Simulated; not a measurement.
**BN (model cell, started as rocksalt type): following an unstable mode**

Wanted: the energy along a soft mode of BN (model cell, started as rocksalt type) and the structure at the end.

Main program and level: unnamed code; DFT PBEsol, scalar-relativistic, plane waves, PAW; PAW set soft_1.

The structure was built from a prototype and need not be the compound's stable phase.

### 1. Set-up

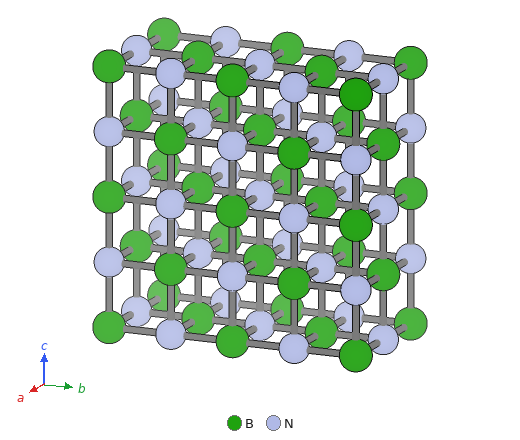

The starting structure, seen slightly off an axis (boron green, nitrogen light blue). 1×2×2 cells are drawn. This picture shows the conventional cell, with its axes. Some periodic images of atoms are drawn too.

### 2. Response at finite wavevector

The cell comes from relaxations at this level that are not shown. Stability and thermal properties need the whole zone. Linear response on a 6×6×6 q mesh gives force constants as far as a supercell of that size would, and the tensors from the zone-centre run are typed in so that the long-range dipole term is interpolated apart.

File input.yaml:

```yaml
crystal:
  lattice:
    - [0.0, 1.7411762025, 1.7411762025]
    - [1.7411762025, 0.0, 1.7411762025]
    - [1.7411762025, 1.7411762025, 0.0]
  atoms:
    - { symbol: B, position: [0.0, 0.0, 0.0] }
    - { symbol: "N", position: [0.5, 0.5, 0.5] }
kpoints:
  mp_grid: { grid: [12, 12, 12] }
hamiltonian:
  xc: pbesol
  pseudopotentials: { kind: paw, paw: { folder: soft_1 }, xc_functional: pbe }
scf:
  occupations: { method: fixed }
output:
  eigenvalues: true
phonons:
  method: dfpt
  qmesh: [6, 6, 6]
  temperatures: { t_max: 1000, t_step: 50 }
  qpath:
    path:
      - [[0.0, 0.0, 0.0], [0.5, 0.0, 0.5], [0.625, 0.25, 0.625]]
      - [[0.375, 0.375, 0.75], [0.0, 0.0, 0.0], [0.5, 0.5, 0.5], [0.5, 0.25, 0.75], [0.5, 0.0, 0.5]]
    npoints: 10
  non_analytic_term:
    high_frequency_dielectric_tensor: [[8.5652, 0.0, 0.0], [0.0, 8.5652, 0.0], [0.0, 0.0, 8.5652]]
    born_effective_charges:
      - { species: B, tensor: [[3.8412, 0.0, 0.0], [0.0, 3.8412, 0.0], [0.0, 0.0, 3.8412]] }
      - { species: "N", tensor: [[-3.8412, 0.0, 0.0], [0.0, -3.8412, 0.0], [0.0, 0.0, -3.8412]] }
    source: "zone-centre run at this cell"
```

Started as:

```bash
$ dft run input.yaml --threads 4 --pin off --max-ram 10240MiB --backend cpu --events-out ev --progress --plain --runs-dir out
```

Numbers of over 12 decimals in the logs are rounded to 6 here.

What it wrote:

```text
Engine: dft, x86_64-unknown-linux-gnu
Pseudopotentials: kind: paw
Pseudopotential: B, paw, valence charge 3, recommended cutoff 420 eV (normal), soft_1/B.paw
Pseudopotential: N, paw, valence charge 5, recommended cutoff 420 eV (normal), soft_1/N.paw
Functional definition: PBEsol
  exchange = pbesol_x
  correlation = pbesol_c
Crystal: 2 atoms, lattice volume = 10.557 Å³
Basis set: ecut = 420 eV, 181 PW (Γ), exchange–correlation on 36×36×36 points (8 copies of the dense FFT grid, shifted against one another)
Bands: 8, of which v1, the nominal top of the filled ones, is band 4 counted from 1 (3 counted from 0)
Symmetry: 48 space group operations
k-points: 72 of 1728
Non-local potential: B, projectors of the file, l = 0: 2, l = 1: 2, l = 2: 1
Non-local potential: N, projectors of the file, l = 0: 2, l = 1: 2, l = 2: 1
PAW form: soft (Blöchl's): semilocal exchange-correlation on the pseudo side does not see the compensation charge
PAW frozen core: B, regenerated for the run's functional, and the local potential with it (the file was generated under x = pbe(κ = 0.804, μ = 0.219515), c = pbe(β = 0.066725))
PAW frozen core: N, regenerated for the run's functional, and the local potential with it (the file was generated under x = pbe(κ = 0.804, μ = 0.219515), c = pbe(β = 0.066725))
PAW one-centre angular grid: B, 110 points (default); XC on 64 Gauss nodes
PAW one-centre angular grid: N, 110 points (default); XC on 64 Gauss nodes
Initial density: superposition of atomic densities (chi_scale 0.1, normalization cell, long waves kept (reshape's long-wave potential 0.00 eV rms))
Initial wavefunctions: pseudopotential atomic-orbital guess
Functional: x = pbesol(κ = 0.804, μ = 0.123457), c = pbesol(β = 0.046)
SCF iter   1: F=—  HF=-530.916076 eV  |F-HF|=—  |Δ(HF+E_count)|=         —  Δρ=1.31e-1  dr2=1.53e0  ethr=3.10e-3  ⟨swp⟩=3.7  Hψ=3290  notcnv=0  defer=131
preconditioner: auto → none  [insulator: Δε(μ)=2.543 eV  Ē_g=19.100 eV  n_scr=0 (ndim 8)  ℏωp=32.3 eV  f_vac=0.000  ε∞_Penn≈3.9]
SCF iter   2: F=—  HF=-530.507677 eV  |F-HF|=—  |Δ(HF+E_count)|=   4.08e-1  Δρ=5.52e-2  dr2=1.74e-1  ethr=3.10e-3  ⟨swp⟩=2.1  Hψ=1679  notcnv=0  defer=27
SCF iter   3: F=—  HF=-530.469616 eV  |F-HF|=—  |Δ(HF+E_count)|=   3.81e-2  Δρ=1.96e-2  dr2=1.37e-2  ethr=2.18e-3  ⟨swp⟩=2.6  Hψ=877  notcnv=0  defer=138
SCF iter   4: F=—  HF=-530.473175 eV  |F-HF|=—  |Δ(HF+E_count)|=   3.56e-3  Δρ=1.07e-3  dr2=6.67e-5  ethr=1.71e-4  ⟨swp⟩=2.0  Hψ=736  notcnv=0  defer=140
SCF iter   5: F=—  HF=-530.473181 eV  |F-HF|=—  |Δ(HF+E_count)|=   5.70e-6  Δρ=2.50e-4  dr2=3.20e-6  ethr=8.33e-7  ⟨swp⟩=1.7  Hψ=700  notcnv=0  defer=48
SCF iter   6: F=—  HF=-530.473181 eV  |F-HF|=—  |Δ(HF+E_count)|=   4.35e-8  Δρ=2.70e-5  dr2=4.32e-8  ethr=4.00e-8  ⟨swp⟩=2.1  Hψ=856  notcnv=0  defer=1
SCF iter   7: F=—  HF=-530.473181 eV  |F-HF|=—  |Δ(HF+E_count)|=   1.24e-7  Δρ=1.85e-6  dr2=1.60e-10  ethr=5.40e-10  ⟨swp⟩=1.8  Hψ=702  notcnv=0
SCF iter   8: F=-530.473181 eV  HF=-530.473181 eV  |F-HF|=6.82e-13  |Δ(HF+E_count)|=  2.73e-12  Δρ=2.02e-7  dr2=1.43e-12  ethr=1.00e-12  ⟨swp⟩=5.7  Hψ=2552  notcnv=0
SCF 1 converged in 8 iterations: F = -530.473181 eV  dr2 = 1.43e-12
  greatest PAW one-centre occupation: 0.788 electrons in one spin orbital (limit 2), on the N atom at site 1 (counted from 0), in its partial waves of l = 0
NSCF: frozen V_eff on 72 k-points
NSCF: frozen V_eff on 163 k-points
DFPT response loops at q = (0, 0, 0) (fractional): preconditioner auto → none (the input reference at scf.mixing.eps_inf says where Resta's filter doesn't serve); β = 0.50; Broyden in place of MSR1
NSCF: frozen V_eff on 1872 k-points
DFPT response loops at q = (0, 0, 0.166667) (fractional): mixed as the last ones told, above
NSCF: frozen V_eff on 1872 k-points
DFPT response loops at q = (0, 0, 0.333333) (fractional): mixed as the last ones told, above
NSCF: frozen V_eff on 952 k-points
DFPT response loops at q = (0, 0, -0.5) (fractional): preconditioner auto → Resta (q_TF=auto, 2.605 Å⁻¹)  ε∞=6.8 (no band partly filled); β = 1.00, the filter's whole step (`scf.mixing.beta` (0.50) is not read by the response loops at its default; to damp them type it under 1.00, their step now; it binds the ground state too); Broyden in place of MSR1
NSCF: frozen V_eff on 1020 k-points
DFPT response loops at q = (0, 0.166667, 0.166667) (fractional): preconditioner auto → none (the input reference at scf.mixing.eps_inf says where Resta's filter doesn't serve); β = 0.50; Broyden in place of MSR1
NSCF: frozen V_eff on 3456 k-points
DFPT response loops at q = (0, 0.166667, 0.333333) (fractional): mixed as the last ones told, above
NSCF: frozen V_eff on 3456 k-points
DFPT response loops at q = (0, 0.166667, -0.5) (fractional): mixed as the last ones told, above
NSCF: frozen V_eff on 3456 k-points
DFPT response loops at q = (0, 0.166667, -0.333333) (fractional): mixed as the last ones told, above
NSCF: frozen V_eff on 1872 k-points
DFPT response loops at q = (0, 0.166667, -0.166667) (fractional): mixed as the last ones told, above
NSCF: frozen V_eff on 1020 k-points
DFPT response loops at q = (0, 0.333333, 0.333333) (fractional): mixed as the last ones told, above
NSCF: frozen V_eff on 3456 k-points
DFPT response loops at q = (0, 0.333333, -0.5) (fractional): mixed as the last ones told, above
NSCF: frozen V_eff on 1872 k-points
DFPT response loops at q = (0, 0.333333, -0.333333) (fractional): mixed as the last ones told, above
NSCF: frozen V_eff on 560 k-points
DFPT response loops at q = (0, -0.5, -0.5) (fractional): mixed as the last ones told, above
NSCF: frozen V_eff on 1872 k-points
DFPT response loops at q = (0.166667, 0.333333, -0.5) (fractional): mixed as the last ones told, above
NSCF: frozen V_eff on 3456 k-points
DFPT response loops at q = (0.166667, 0.333333, -0.333333) (fractional): mixed as the last ones told, above
NSCF: frozen V_eff on 1020 k-points
DFPT response loops at q = (0.166667, -0.5, -0.333333) (fractional): mixed as the last ones told, above
SCF converged after 8 iterations
Free energy (F): -530.473181 eV
Harris-Foulkes:  -530.473181 eV  (|F-HF|=6.82e-13)
Internal energy: -530.473181 eV  (E = F + TS)
E sigma→0 (E₀):  -530.473181 eV
Fermi energy:    14.751726 eV
--- Per-component energies (eV) ---
  E_band       = 47.283131
  E_kinetic    = 181.478388
  E_local      = -108.812233  (includes V_loc(G=0)·N_el)
  E_nonlocal   = 42.256398
  E_hartree    = 34.983919
  E_xc         = -92.366878
  E_vxc        = -114.763340  (∫ρ·V_xc dr)
  E_paw        = -198.169731  (= ΣΔE_a)
  E_vpaw       = -22.844823  (= ΣTr[D̂ρ^β])
  E_aug_tail   = 0.000912  (compensation charges beyond the density's cutoff)
  E_ewald      = -389.886764
  E_core_change = 0.042810  (= ΣΔE_core)
  E_smearing   = -0.000000  (= −TS)
  E_closure    = 0.000000  (closes the sum)
  Σ components = -530.473181   (vs F -530.473181, Δ=0.00e0)
--- Band table (eV; the first three rows and the last of 72) ---
  k-point 0: bands = ["-7.9461", "13.8130", "13.8130", "13.8130", "24.1389", "26.8412", "26.8412", "26.8412"]
  k-point 1: bands = ["-7.7487", "12.9671", "13.7961", "13.7961", "24.3449", "26.1661", "26.1661", "26.7163"]
  k-point 2: bands = ["-7.1615", "10.8646", "13.7698", "13.7698", "24.2049", "24.6128", "24.6128", "26.9083"]
  k-point 71: bands = ["0.4063", "5.0465", "5.0465", "7.6743", "21.9492", "22.5741", "29.1623", "29.1623"]
--- Phonons (Γ-DFPT): 2 representative perturbations + reference (Σ response iterations 6) ---
  ASR residual: 5.273e-5 → 0.000e0 eV/Å²; symmetrization residual: 2.945e-7 eV/Å²
  ASR residual per site (eV/Å²): 1.28e-5 5.27e-5
  Γ frequencies (cm⁻¹): -685.64 -685.64 -685.64 0.00 0.00 0.00
--- Phonons (arbitrary-q DFPT): 16 irreducible q on the 6×6×6 mesh ---
  q = [0.0000, 0.0000, 0.0000] (star 1, of the zone-centre solve; hermiticity 5.58e-8, symmetrization 7.58e-15): -685.64 -685.64 -685.64 -0.00 -0.00 -0.00
  q = [0.0000, 0.0000, 0.1667] (star 8, 2 solved perturbations on 936 of 1728 k-point pairs; hermiticity 3.71e-8, symmetrization 1.66e-12): -628.89 -628.89 205.04 205.04 464.62 981.28
  q = [0.0000, 0.0000, 0.3333] (star 8, 2 solved perturbations on 936 of 1728 k-point pairs; hermiticity 4.91e-9, symmetrization 2.05e-12): -474.18 -474.18 263.16 263.16 785.68 1065.87
  q = [0.0000, 0.0000, -0.5000] (star 4, 2 solved perturbations on 476 of 1728 k-point pairs; hermiticity 5.15e-15, symmetrization 2.37e-14): -275.42 -275.42 120.72 120.72 900.47 1092.58
  q = [0.0000, 0.1667, 0.1667] (star 6, 4 solved perturbations in 1608 linear systems a pass and spin channel, the states on 510 of 1728 k-point pairs; hermiticity 1.93e-8, symmetrization 9.99e-13): -634.13 -634.13 340.01 341.83 341.83 921.14
  q = [0.0000, 0.1667, 0.3333] (star 24, 4 solved perturbations in 5328 linear systems a pass and spin channel, the states on 1728 of 1728 k-point pairs; hermiticity 2.37e-8, symmetrization 8.80e-15): -547.80 -471.57 300.30 409.08 643.05 948.63
  q = [0.0000, 0.1667, -0.5000] (star 24, 4 solved perturbations in 5328 linear systems a pass and spin channel, the states on 1728 of 1728 k-point pairs; hermiticity 3.11e-8, symmetrization 2.23e-12): -382.68 -122.53 234.36 350.01 844.79 951.54
  q = [0.0000, 0.1667, -0.3333] (star 24, 4 solved perturbations in 5328 linear systems a pass and spin channel, the states on 1728 of 1728 k-point pairs; hermiticity 3.88e-8, symmetrization 4.74e-12): -440.36 -230.91 -61.24 499.86 800.15 968.33
  q = [0.0000, 0.1667, -0.1667] (star 12, 4 solved perturbations in 2892 linear systems a pass and spin channel, the states on 936 of 1728 k-point pairs; hermiticity 3.36e-8, symmetrization 1.91e-14): -585.92 -496.95 152.21 510.06 572.28 977.95
  q = [0.0000, 0.3333, 0.3333] (star 6, 4 solved perturbations in 1608 linear systems a pass and spin channel, the states on 510 of 1728 k-point pairs; hermiticity 2.67e-8, symmetrization 5.02e-12): -527.43 -527.43 401.65 469.19 469.19 881.32
  q = [0.0000, 0.3333, -0.5000] (star 24, 4 solved perturbations in 5328 linear systems a pass and spin channel, the states on 1728 of 1728 k-point pairs; hermiticity 4.58e-8, symmetrization 3.22e-12): -445.59 -234.19 143.14 455.80 640.25 858.73
  q = [0.0000, 0.3333, -0.3333] (star 12, 4 solved perturbations in 2892 linear systems a pass and spin channel, the states on 936 of 1728 k-point pairs; hermiticity 4.87e-8, symmetrization 7.58e-15): -339.96 -313.14 348.93 532.62 788.32 820.55
  q = [0.0000, -0.5000, -0.5000] (star 3, 4 solved perturbations in 886 linear systems a pass and spin channel, the states on 280 of 1728 k-point pairs; hermiticity 3.69e-8, symmetrization 1.00e-14): -470.03 -470.03 68.41 482.24 482.24 859.90
  q = [0.1667, 0.3333, -0.5000] (star 24, 6 solved perturbations on 936 of 1728 k-point pairs; hermiticity 4.65e-8, symmetrization 1.82e-15): -475.51 -191.40 156.03 598.13 640.94 897.34
  q = [0.1667, 0.3333, -0.3333] (star 24, 4 solved perturbations in 5208 linear systems a pass and spin channel, the states on 1728 of 1728 k-point pairs; hermiticity 4.34e-8, symmetrization 3.22e-12): -314.45 -311.24 386.36 493.26 810.63 811.68
  q = [0.1667, -0.5000, -0.3333] (star 12, 6 solved perturbations on 510 of 1728 k-point pairs; hermiticity 4.85e-8, symmetrization 3.36e-12): -410.15 -241.30 257.60 549.36 668.78 823.40
  sum rule: each row above includes the acoustic sum rule's correction from the zone centre's row sums; it moved no ω² by more than (1.01 cm⁻¹)²
  mesh force constants: q→R imaginary residual 2.24e-16; ASR residual 5.273e-5 → 0.000e0 eV/Å²; symmetrization residual 1.243e-14 eV/Å²
  interpolated dispersion: 63 rows × 6 modes
  density of states and harmonic sums: on the 30×30×30 q-mesh, interpolated from the force constants of a 6×6×6 supercell (with the dipole–dipole term of supplied tensors)
  largest difference from the sums on the solved wave vectors: F 1.36e-2 eV, S 2.23e-5 and C_V 8.50e-6 eV/K
  zero-point energy: 0.141744 eV/cell   skipped modes (ω ≤ 0): 1535, of them read as no rigid motion or as one in doubt: 1532 (2.030e0 modes/cell left out, lowest -685.64 cm⁻¹)   left out of the sums: 3.38e-1 of the cell's modes: C_V's classical limit lies that fraction below 3 k_B per atom; for a crystal, a wire or a layer, F and S can be off by more, and a phonons.interpolated_qmesh denser along its periods is the remedy for the sampling
```

Run time: 78 s. Hardware: 4 threads of Intel Xeon Platinum 8375C at 2.90GHz (Ice Lake), shared host; peak memory 0.79 GiB.

The column dr2 measures how far the density is from self-consistency, as an energy; F and HF (Harris–Foulkes) agree once it is small.

Numbers from this step:

```yaml
gap_on_the_k_mesh: 1.282 eV
volume_per_atom: 5.279 Å³
sum_rule_residual_before_enforcement: 5.27e-5 eV/Å²
lowest_frequency_on_the_path: -685.6 cm⁻¹
point_group: m-3m
highest_frequency_on_the_path_or_at_a_solved_wavevector: 1093 cm⁻¹
highest_optical_mode_at_the_zone_centre_no_lo_to_term: -685.6 cm⁻¹
lowest_optical_zone_centre_mode: -685.6 cm⁻¹
lowest_mode_on_the_q_mesh_acoustic_modes_at_gamma_apart: -685.6 cm⁻¹
```

Frequencies (cm⁻¹) solved at each irreducible wavevector; negative means imaginary. Frequencies by wavevector, by row:

```csv
q in reciprocal lattice units,star,mode 1,mode 2,mode 3,mode 4,mode 5,mode 6
0 0 0,1,-685.6,-685.6,-685.6,0,0,0
0 0 0.1667,8,-628.9,-628.9,205,205,464.6,981.3
0 0 0.3333,8,-474.2,-474.2,263.2,263.2,785.7,1066
0 0 -0.5,4,-275.4,-275.4,120.7,120.7,900.5,1093
0 0.1667 0.1667,6,-634.1,-634.1,340,341.8,341.8,921.1
0 0.1667 0.3333,24,-547.8,-471.6,300.3,409.1,643,948.6
0 0.1667 -0.5,24,-382.7,-122.5,234.4,350,844.8,951.5
0 0.1667 -0.3333,24,-440.4,-230.9,-61.2,499.9,800.1,968.3
0 0.1667 -0.1667,12,-585.9,-496.9,152.2,510.1,572.3,978
0 0.3333 0.3333,6,-527.4,-527.4,401.6,469.2,469.2,881.3
0 0.3333 -0.5,24,-445.6,-234.2,143.1,455.8,640.2,858.7
0 0.3333 -0.3333,12,-340,-313.1,348.9,532.6,788.3,820.5
0 -0.5 -0.5,3,-470,-470,68.4,482.2,482.2,859.9
0.1667 0.3333 -0.5,24,-475.5,-191.4,156,598.1,640.9,897.3
0.1667 0.3333 -0.3333,24,-314.4,-311.2,386.4,493.3,810.6,811.7
0.1667 -0.5 -0.3333,12,-410.1,-241.3,257.6,549.4,668.8,823.4
```

Interpolated from a 6×6×6 q mesh, with the LO-TO term (at Γ the limit along the path; where Γ stands inside the path, tables give the limit on arrival). The phonon branches at the labelled points (cm⁻¹):

```csv
point,branch 1,branch 2,branch 3,branch 4,branch 5,branch 6
Γ,-686,-686,0,0,0,920
X,-470,-470,68,482,482,860
U,-384,-260,373,417,738,821
jump to K,-384,-260,373,417,738,821
Γ,-686,-686,0,0,0,920
L,-275,-275,121,121,900,1093
W,-339,-339,379,579,768,768
X,-470,-470,68,482,482,860
```

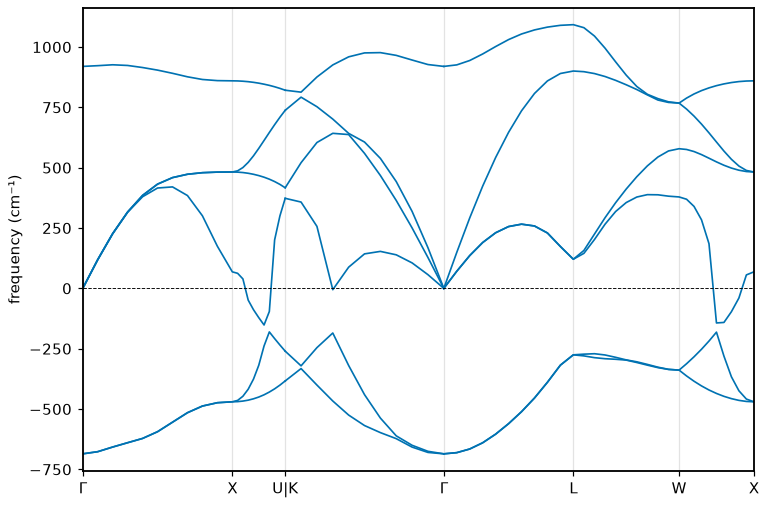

Phonon branches along the path.

Symmetry leaves 16 wavevectors to solve. The lowest mode among them, the acoustic zeros apart, lies at Γ and is imaginary, 685.6i cm⁻¹, so the energy falls along it.

### 3. The mode frozen in, largest atomic shift 0 Å

The mode followed lies at Γ with frequency 685.6i cm⁻¹ and is 3-fold degenerate, the softest among the wavevectors solved. At small amplitude the distorted cell has space group no. 44 by a symmetry search on the positions. The undistorted cell that holds it gives the zero of energy on the same k mesh.

input.yaml, the sections that differ from step 2:

```yaml
scf:
  occupations: { method: gaussian, width: 0.02 }
output:
  forces: true
  stress: true
  eigenvalues: true
# crystal, kpoints, hamiltonian: as in step 2
# phonons: removed
```

What it wrote:

```text
[...]
Crystal: 2 atoms, lattice volume = 10.557 Å³
Basis set: ecut = 420 eV, 181 PW (Γ), exchange–correlation on 36×36×36 points (8 copies of the dense FFT grid, shifted against one another)
Bands: 8, of which v1, the nominal top of the filled ones, is band 4 counted from 1 (3 counted from 0)
Symmetry: 48 space group operations
[...]
k-points: 72 of 1728
[...]
Free energy (F): -530.473181 eV
[...]
Internal energy: -530.473181 eV  (E = F + TS)
E sigma→0 (E₀):  -530.473181 eV
Fermi energy:    15.392890 eV
[...]
--- Stress (GPa, compression-positive) ---
        0.002024      -0.000000       0.000000
       -0.000000       0.002024       0.000000
        0.000000      -0.000000       0.002024
  P = ⅓ Tr σ = 0.0020 GPa (0.020 kbar)
--- Band table (eV; the first three rows and the last of 72) ---
[...]
[key lines of the parts left out:]
SCF converged after 6 iterations
```

The job ended after 0.29 s (4 threads; peak memory 0.3 GiB; 0.71 s of CPU time).

Numbers from this step:

| Quantity | Value |
| --- | --- |
| pressure | 0.002024 GPa |
| energy from the undistorted cell | 0 meV/atom |

At this level the gap is 1.28 eV on the k-mesh of the self-consistent run, which can miss the band edges.

### 4. The mode frozen in, largest atomic shift 0.22 Å

The atoms are moved along the unstable eigenvector, the largest shift by 0.22 Å, with the cell fixed.

Changes to input.yaml since step 3:

```diff
@@ -6,4 +6,4 @@
   atoms:
-    - { symbol: B, position: [0.0, 0.0, 0.0] }
-    - { symbol: "N", position: [0.5, 0.5, 0.5] }
+    - { symbol: B, position: [-0.0893439111, 0.0, 0.0] }
+    - { symbol: "N", position: [0.5689517869, 0.5, 0.5] }
 kpoints:
```

What it wrote:

```text
[...]
Crystal: 2 atoms, lattice volume = 10.557 Å³
Basis set: ecut = 420 eV, 181 PW (Γ), exchange–correlation on 36×36×36 points (8 copies of the dense FFT grid, shifted against one another)
Bands: 8, of which v1, the nominal top of the filled ones, is band 4 counted from 1 (3 counted from 0)
Symmetry: 4 space group operations
[...]
k-points: 280 of 1728 (time reversal used)
[...]
atom   1  B      0.00000000    -0.36656434    -0.36656434
  atom   2  N      0.00000000     0.36656086     0.36656086
  max |Σ_I F_I| component: 3.48e-6 eV/Å
--- Stress (GPa, compression-positive) ---
      -19.361137       0.000000      -0.000000
       -0.000000      57.165337      29.974691
       -0.000000      29.974691      57.165337
  P = ⅓ Tr σ = 31.6565 GPa (316.565 kbar)
--- Band table (eV; the first three rows and the last of 280) ---
[...]
[key lines of the parts left out:]
SCF converged after 7 iterations
Free energy (F): -530.870043 eV
Fermi energy:    14.739247 eV
```

Elapsed: 0.86 s, on 4 threads; peak memory 0.35 GiB; 2.8 s of CPU time.

This step gave:

- pressure: 31.66 GPa
- gap on the k-mesh: 0.4666 eV
- energy from the undistorted cell: -198.4 meV/atom

The energy, extrapolated to zero smearing, is -198.43 meV/atom against the undistorted cell.

The run ends at a pressure of 31.66 GPa, with forces up to 0.52 eV/Å.

[end of part 1 of 3]

[Logs are printed without paths, hosts, clocks, repeated set-up lines and the standing remarks that a program may print on its own settings, such as how far it seeks lower states.]

[Hosts, paths, dates, database ids (printed as entryN), source tags and the programs' standing remarks are cut or masked in the printed files.]
